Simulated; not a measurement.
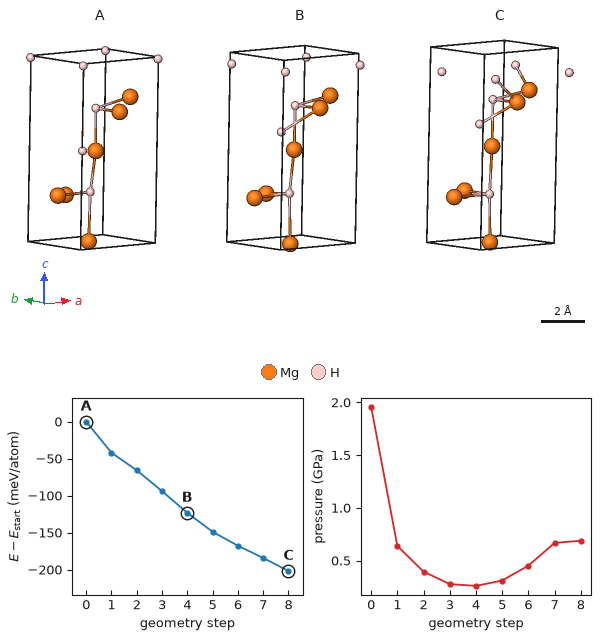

Frames of a relaxation of a crystal of Mg3H2 (a generated structure, set up in P1) (coarse preliminary run), marked on the history of the run. The picture is a ball-and-stick view of the cell of the calculation, seen from a free direction.

Method: DFT PBE, scalar-relativistic, plane waves, PAW.

The input:
```yaml
crystal:
  lattice:
    - [0.0442000549, 4.2750308673, -0.0037596103]
    - [-0.0340421775, -0.0037596103, 4.2578089985]
    - [8.7513037593, 0.0884001097, -0.068084355]
  atoms:
    - { symbol: Mg, position: [0.4461169947, 0.4796443959, 0.0082353145] }
    - { symbol: Mg, position: [0.5154350075, 0.4730411942, 0.4920596481] }
    - { symbol: Mg, position: [0.0354306691, 0.496048355, 0.268682532] }
    - { symbol: Mg, position: [-0.011737726, 0.5062455283, 0.7639669514] }
    - { symbol: Mg, position: [0.4794864849, -0.020674336, 0.2341298484] }
    - { symbol: Mg, position: [0.5077289231, 0.0204167821, 0.7221000071] }
    - { symbol: H, position: [-0.0063282809, -0.0020669448, -0.0099283308] }
    - { symbol: H, position: [0.0192348769, 0.0214314171, 0.5308491767] }
    - { symbol: H, position: [0.4990566279, 0.5408433942, 0.2688433147] }
    - { symbol: H, position: [0.5155764228, 0.485070214, 0.7210615378] }
basis:
  ecutwfc: 420
kpoints:
  mp_grid: { grid: [6, 6, 4] }
hamiltonian:
  xc: pbe
scf:
  occupations: { method: gaussian, width: 0.2 }
  lower_state_search: "off"
output:
  forces: true
  stress: true
  eigenvalues: true
relax:
  adjacent_minimum: "off"
  f_tol: 0.025
  max_steps: 60
  cell: { stress_tol: 0.25 }
```

Command:
```bash
dft run input.yaml --threads 1 --pin off --max-ram 2048MiB --backend cpu --events-out ev --progress --plain --runs-dir out
```

### Describe the path.

The run was cut off at its time limit before the relaxation converged, so the last structure is only a point on the way. Over 8 geometry steps the energy falls by 202 meV per atom. Largest force component: 1.1 eV/Å at the start, 0.48 eV/Å at the end. The pressure goes from 1.96 to 0.69 GPa. The largest move relative to the cell is that of H7, 1.20 Å along [2 −1 −2]. Largest moves by element: H 1.20 Å, Mg 0.29 Å. The volume changes by +5.3 %, with a 4.275 → 4.206 Å (−1.6 %), b 4.258 → 4.336 Å (+1.8 %), c 8.752 → 9.206 Å (+5.2 %), α 90.9° → 92.0°, β 88.8° → 89.0°, γ 90.1° → 90.4°. Among the contacts that change: Mg6–H7 3.184 → 1.931 Å, Mg4–H8 2.881 → 1.925 Å, Mg4–H7 2.858 → 2.172 Å, Mg6–H8 2.703 → 2.072 Å. New near contacts form: Mg4–H8 (2.88 → 1.93 Å), Mg6–H7 (3.18 → 1.93 Å), Mg6–H8 (2.70 → 2.07 Å). The space group stays P1 (No. 1). From step 0 to 4: H8 moves most (0.80 Å), volume +2.9 %, energy −123 meV per atom. From step 4 to 8: H7 moves most (0.75 Å), volume +2.4 %, energy −78.5 meV per atom.

```tsv
step	E − E(0), meV/atom	largest force component, eV/Å	pressure, GPa	volume, Å³/atom
0	0.00	1.1167	1.96	15.927
1	-41.96	0.7641	0.64	16.198
2	-65.73	0.8595	0.40	16.278
3	-93.86	0.8307	0.28	16.332
4	-123.22	0.7096	0.26	16.384
5	-148.76	0.5760	0.31	16.446
6	-167.65	0.3678	0.45	16.524
7	-184.10	0.3364	0.67	16.623
8	-201.68	0.4753	0.69	16.773
```

The PBE cell relaxation behind this (10 atoms in its input) was stopped at its time limit after 5.5 min of wall time on one thread of Arm Neoverse V2, with a peak memory of 0.58 GiB. The host was shared, and the program was a development build.
